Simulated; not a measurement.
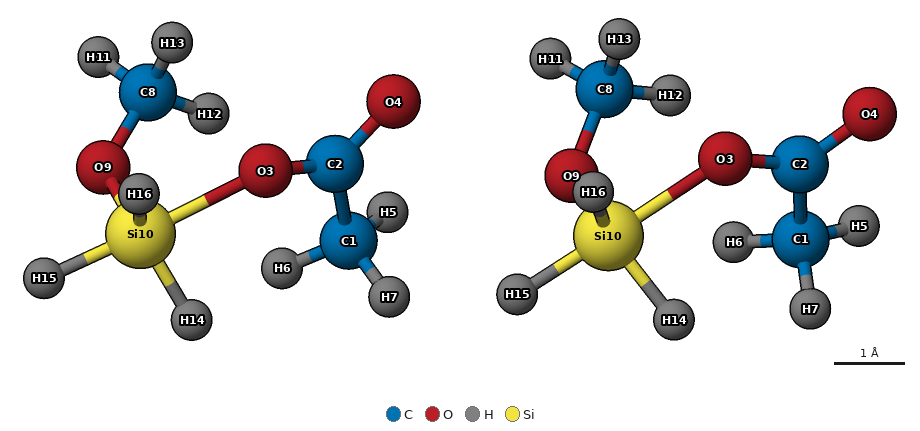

Two geometries of C3H9O3Si (charge −1) (coarse preliminary run), drawn at one scale. One is the start of a relaxation, the other its converged end. Style: ball-and-stick. Shown at a tilt.

Method: RKS PBE-D4/def2-SVPD. (force threshold 0.03 eV/Å; at most 250 steps)

### Which of the two is the end point?

The right one is the relaxed one. The atom that moves furthest after the best rigid fit is H7 (0.58 Å). By element the largest moves are H 0.58 Å, O 0.31 Å, Si 0.12 Å, C 0.12 Å. Near-neighbour distances that change, for instance: O9–Si10 1.650 → 1.745 Å, Si10–H16 1.465 → 1.516 Å, Si10–H14 1.477 → 1.525 Å, C2–O3 1.266 → 1.301 Å. Among the angles between lasting bonds that change: H14–Si10–H16 122.9° → 114.8°, O9–Si10–H14 118.2° → 124.9°, C2–O3–Si10 135.6° → 130.2°. Groups turn about C2–O3 by about 25°. After 12 accepted moves (13 points after the start) the energy has fallen by 33.5 kJ/mol. The largest force component goes from 1.4 to 0.016 eV/Å. The line search rejected the trial step at point 11 of the run.

The run behind this (16 atoms in its input) took 32 s on one NVIDIA H100 GPU, with 2 threads of AMD EPYC 7R13. Launch command: `dft run in.yaml --threads 2 --pin off --events-out ev --progress --plain --max-ram 22528MiB --backend cuda --devices 0, --max-vram 18GiB`. The host and GPU were shared, and the program was a development build.
